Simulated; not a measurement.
## Electronic structure of CH$_{3}$F$_{3}$OSi (SMILES OC[Si](F)(F)F) in real space

```xyz
9

C    -0.6861    2.2991   -1.6587
F    -0.0771   -0.4120   -0.8354
F     1.9459    1.1161   -1.3453
F     0.4808    1.5469    0.7606
O    -1.8561    2.4947   -0.8750
Si    0.4400    1.1045   -0.7879
H    -1.5803    2.8573   -0.0214
H    -1.0085    1.8868   -2.6293
H    -0.1548    3.2457   -1.8936
```

Geometry: r2SCAN-D4/def2-SVP.

Theory: isolated molecule in a Gaussian basis; Kohn-Sham density functional theory, functional PBE0.

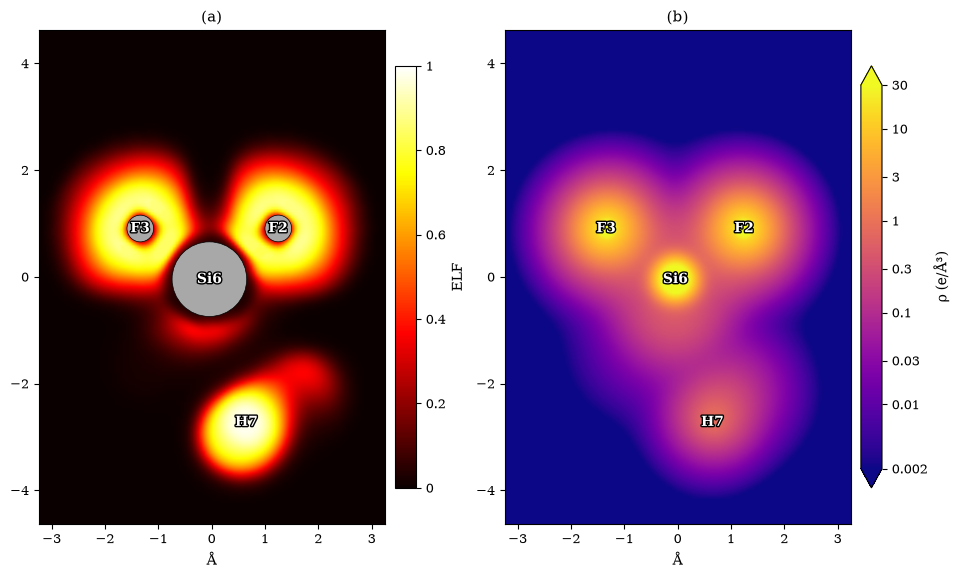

Figure 1. (a) ELF; (b) electron density on the plane of atoms F2, Si6 and F3. Grey discs cover the atomic cores in the ELF map.

Q: Interpret the plot.

A: Atoms in the plane: F, Si and H.
Si–F (1.60 Å): ρ is about 1.1 e/Å³ halfway; the ELF peaks at about 0.85 in the valence shell of F, 0.6 Å from its nucleus, and is about 0.40 at the midpoint.
The ELF also peaks beside F3 and F2, away from the bonds: lone-pair regions.

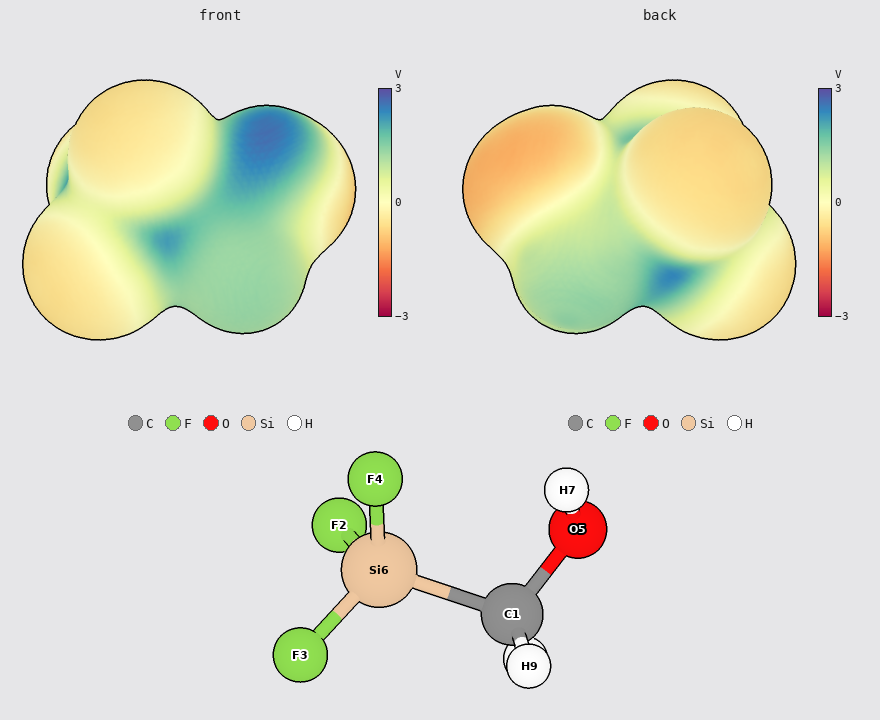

Figure 2. The electrostatic potential painted on the density surface at 0.002 e/bohr³, seen from the front and from behind; red is negative and blue positive. The bare structure is drawn below in the same view.

Q: Where is the surface potential most negative and most positive?

A: The most negative region (about −1.1 V) lies over O5, the most positive (about +2.6 V) over H7. O5 is a likely acceptor of a hydrogen bond.

Q: What dipole moment does the calculation give?

A: Its dipole moment is 1.93 D.

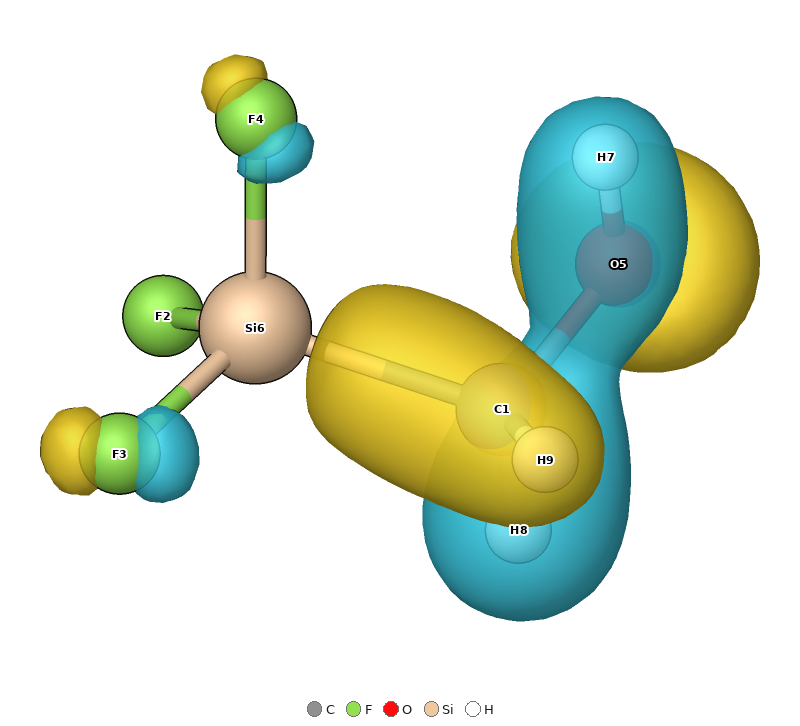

Figure 3. The HOMO−1 at ±0.15 Å⁻³ᐟ² (yellow and cyan are the two phases), seen across its widest extent.

Q: Where does this orbital lie, and at what energy?

A: Its weight (Hirshfeld) is mainly on O5 (about 45 %), C1 (about 25 %) and H8 (about 10 %). Its energy is −10.33 eV.

Cost: the run behind this (9 atoms in its input) took 2.6 s of wall time on 2 threads of Intel Xeon 6975P-C (Granite Rapids). The command was `dft run input.yaml --threads 2 --pin off --max-ram 4350MiB --events-out events.jsonl --progress --plain --runs-dir runs`. The host was shared with other jobs. The program was a development build.
